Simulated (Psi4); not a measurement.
**SVWN5/def2-SVPD run of C2F2O (SMILES O=C=C(F)F)**

Aim: the vertical ionisation energy of C2F2O at SVWN5/def2-SVPD, from 2 runs. 

The calculation is run with Psi4 1.11.

2 further runs of the same task are left out: 2 set aside as unsound or not needed.

### Step 1. Starting point

C2F2O has 5 atoms, charge 0, and is taken as a singlet. As SMILES, `O=C=C(F)F`. Geometry: relaxed at GFN2-xTB.

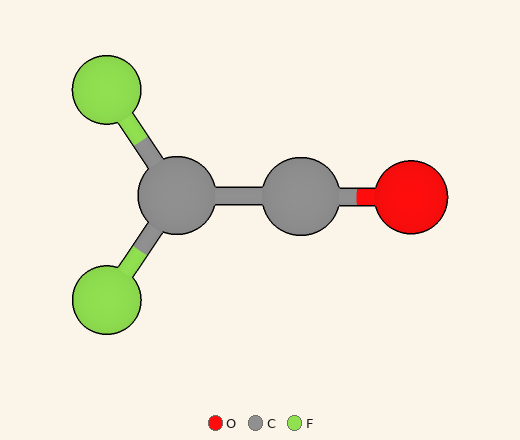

Viewed from a chosen angle; oxygen red, carbon grey, fluorine green.

### Step 2. Energy and forces at SVWN5/def2-SVPD

The input, job.in:

```
memory 1600 mb

molecule molecule1 {
  O      1.40901759    -1.70426840     3.08898412
  C      0.59424328    -0.71968330     1.30381654
  C     -0.32136682     0.38879225    -0.70564263
  F     -1.92496952    -0.72635403    -2.31234448
  F      0.24307547     2.76151348    -1.37479465
  units au
  symmetry c1
  no_reorient
  no_com
}

set globals {
  basis                def2-SVPD
  reference            rks
  puream               true
  e_convergence        1e-09
  d_convergence        1e-08
  scf_type             pk
  dft_radial_points    99
  dft_spherical_points 590
}

E, wfn = gradient('scf', dft_functional={"name": "SVWN5", "x_functionals": {"LDA_X": {}}, "c_functionals": {"LDA_C_VWN": {}}}, return_wfn=True)
print_variables()
```

On the command line:

```sh
$ psi4 job.in job.out -n 1
```

job.out:

```text
[...]
  Running in c1 symmetry.
[...]
  Nuclear repulsion =  155.583129217114106
[...]
  Multiplicity = 1
[...]
  Nalpha       = 19
  Nbeta        = 19
[...]
    Number of basis functions: 109
[...]
   @RKS iter   1:  -348.19726528790710    6.50081e-03   5.06532e-03 DIIS/ADIIS
[...]
   @RKS iter  12:  -348.33007886899821   -6.82121e-13   8.34749e-09 DIIS
[...]
    Orbital Energies [Eh]
    ---------------------
    Doubly Occupied:
       1A    -24.166588     2A    -24.166579     3A    -18.716532
       4A     -9.972463     5A     -9.939109     6A     -1.180468
       7A     -1.126625     8A     -1.048004     9A     -0.735306
      10A     -0.587576    11A     -0.555164    12A     -0.494180
      13A     -0.488577    14A     -0.447640    15A     -0.427543
      16A     -0.426879    17A     -0.413502    18A     -0.399910
      19A     -0.221836
[...]
  @RKS Final Energy:  -348.33007886899821
   => Energetics <=
    Nuclear Repulsion Energy =            155.5831292171141058
    One-Electron Energy =                -791.1091742894618619
    Two-Electron Energy =                 324.8607335400839702
    DFT Exchange-Correlation Energy =     -37.6647673367344211
    Empirical Dispersion Energy =           0.0000000000000000
    VV10 Nonlocal Energy =                  0.0000000000000000
    Total Energy =                       -348.3300788689982141
[...]
 Multipole Moments:
 ------------------------------------------------------------------------------------
     Multipole            Electronic (a.u.)      Nuclear  (a.u.)        Total (a.u.)
 ------------------------------------------------------------------------------------
 L = 1.  Multiply by 2.5417464519 to convert [e a0] to [Debye]
 Dipole X            :          2.2457737           -2.2276470            0.0181268
 Dipole Y            :         -2.7192842            2.6969416           -0.0223427
 Dipole Z            :          4.9234616           -4.8833358            0.0401259
 Magnitude           :                                                    0.0493747
[...]
  -Total Gradient:
     Atom            X                  Y                   Z
    ------   -----------------  -----------------  -----------------
       1       -0.008675803399     0.010507371942    -0.019030797320
       2        0.001118211024    -0.001348699773     0.002458017361
       3        0.015921482193    -0.019216358815     0.034828159543
       4       -0.010044654300    -0.004385463793    -0.011673858586
       5        0.001688049458     0.014433633486    -0.006565208327
[...]
```

Run time: 16 s. Hardware: 1 thread of Intel Xeon Platinum 8488C (Sapphire Rapids), shared host; peak memory 0.55 GiB.

### Step 3. The doublet cation: a single-point energy at USVWN5/def2-SVPD

The input, calc.py:

```python
import psi4

psi4.set_memory(1600000000)
psi4.set_num_threads(1)
psi4.set_output_file('psi4.out', False)

mol = psi4.geometry("""
1 2
O      0.745620    -0.901860     1.634620
C      0.314460    -0.380840     0.689950
C     -0.170060     0.205740    -0.373410
F     -1.018650    -0.384370    -1.223640
F      0.128630     1.461330    -0.727510
symmetry c1
""")

psi4.set_options({
    'basis': 'def2-SVPD',
    'reference': 'uks',
    'puream': True,
    'e_convergence': 1e-09,
    'd_convergence': 1e-08,
    'scf_type': 'pk',
    'dft_radial_points': 99,
    'dft_spherical_points': 590,
    'maxiter': 200,
})

e = psi4.energy("scf", dft_functional={"name": "SVWN5", "x_functionals": {"LDA_X": {}}, "c_functionals": {"LDA_C_VWN": {}}})
print('E =', round(e, 9))
```

On the command line:

```sh
$ python calc.py
```

psi4.out:

```text
[...]
  Running in c1 symmetry.
[...]
  Nuclear repulsion =  155.583129242461922
[...]
  Multiplicity = 2
[...]
  Nalpha       = 19
  Nbeta        = 18
[...]
    Number of basis functions: 109
[...]
   @UKS iter   1:  -347.90273569242510    3.01029e-01   3.55640e-03 ADIIS/DIIS
[...]
   @UKS iter  13:  -347.96349916592203   -8.12861e-12   9.71820e-09 DIIS
[...]
   @S^2 Observed:                7.510529071E-01
[...]
    Orbital Energies [Eh]
    ---------------------
    Alpha Occupied:
       1A    -24.462021     2A    -24.462005     3A    -19.048816
       4A    -10.320305     5A    -10.266285     6A     -1.470107
       7A     -1.413445     8A     -1.359376     9A     -1.068552
      10A     -0.871890    11A     -0.840392    12A     -0.797129
      13A     -0.783246    14A     -0.741636    15A     -0.733611
      16A     -0.704828    17A     -0.697078    18A     -0.674422
      19A     -0.542358
    Alpha Virtual:
      20A     -0.460717    21A     -0.315386    22A     -0.254697
      23A     -0.232869    24A     -0.120561    25A     -0.107410
[...]
  @UKS Final Energy:  -347.96349916592203
   => Energetics <=
    Nuclear Repulsion Energy =            155.5831292424619221
    One-Electron Energy =                -779.8882112071728443
    Two-Electron Energy =                 313.5840226791299301
    DFT Exchange-Correlation Energy =     -37.2424398803410810
    Empirical Dispersion Energy =           0.0000000000000000
    VV10 Nonlocal Energy =                  0.0000000000000000
    Total Energy =                       -347.9634991659220304
[...]
 Multipole Moments:
 ------------------------------------------------------------------------------------
     Multipole            Electronic (a.u.)      Nuclear  (a.u.)        Total (a.u.)
 ------------------------------------------------------------------------------------
 L = 1.  Multiply by 2.5417464519 to convert [e a0] to [Debye]
 Dipole X            :         -0.5196826            0.7647652            0.2450826
 Dipole Y            :          0.6284066           -0.9253591           -0.2969525
 Dipole Z            :         -1.1392008            1.6765656            0.5373649
 Magnitude           :                                                    0.6610652
[...]
```

On the terminal:

```text
E = -347.963499166
```

It took 19 s on 1 thread of Intel Xeon Platinum 8488C (Sapphire Rapids), shared host; peak memory 0.55 GiB.

### Step 4. What came out

Level: SVWN5/def2-SVPD.

| quantity | value |
| --- | --- |
| singlet C2F2O: total energy | -348.33008 Eh |
| singlet C2F2O: dipole moment | 0.13 D |
| singlet C2F2O: HOMO energy | -6.04 eV |
| singlet C2F2O: LUMO energy | -4.35 eV |
| singlet C2F2O: HOMO–LUMO gap | 1.68 eV |
| singlet C2F2O: largest force on an atom | 2.203 eV/Å |
| doublet cation: total energy | -347.96350 Eh |
| doublet cation: HOMO energy (highest over α and β) | -14.76 eV |
| doublet cation: LUMO energy (lowest over α and β) | -13.94 eV |
| doublet cation: ⟨S²⟩ | 0.751 |
| vertical ionisation energy (to the doublet cation) | 9.975 eV |

What this shows: The vertical ionisation energy comes to 9.98 eV (962 kJ/mol). The largest force (singlet C2F2O) is 2.20 eV/Å: the shape isn't a stationary point for this species at this level. −ε(HOMO) before ionisation, 6.04 eV, is 3.94 eV below this ionisation energy.
